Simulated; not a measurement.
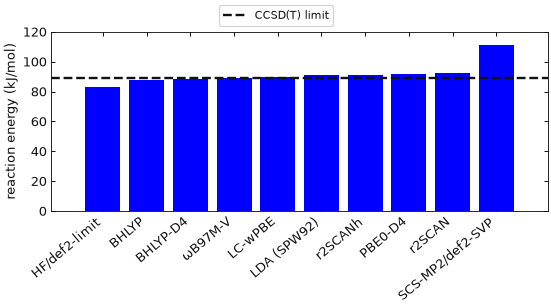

Electronic reaction energy of YNH₂ClF ([NH2][Y]([F])[Cl]) + CH₁₀Si₃ (C[SiH]([SiH3])[SiH3]) → CH₃ClFY ([CH3][Y]([F])[Cl]) + Si₃NH₉ (N[SiH]([SiH3])[SiH3]) (SMILES in brackets) at several levels (functionals in def2-TZVPP unless a basis is named), isolated molecules at PBE0-D4 triple-zeta geometries, minima by their frequencies, no zero-point or thermal terms. The line is frozen-core CCSD(T) at the basis limit (MP2 extrapolated from triple and quadruple zeta, plus CCSD(T) less MP2 in a smaller set). No dispersion term is added to BHLYP, LC-wPBE, r2SCANh and r2SCAN. The distance of SCS-MP2/def2-SVP to the limit includes basis error. Core potentials past Kr.

**What range do the values span, the line included?**

From 83.0 kJ/mol (HF/def2-limit) to 111.2 kJ/mol (SCS-MP2/def2-SVP).

**What do zero-point energy and temperature add?**

Zero-point change −5.4 kJ/mol; at 298.15 K and 1 bar the CCSD(T) limit plus thermal terms gives an enthalpy of reaction of 86.0 and a free energy of 77.1 kJ/mol (harmonic PBE0-D4 modes, ideal gas).

Note: outer-core shells are correlated without core-valence functions, which makes the correlated values less sure.
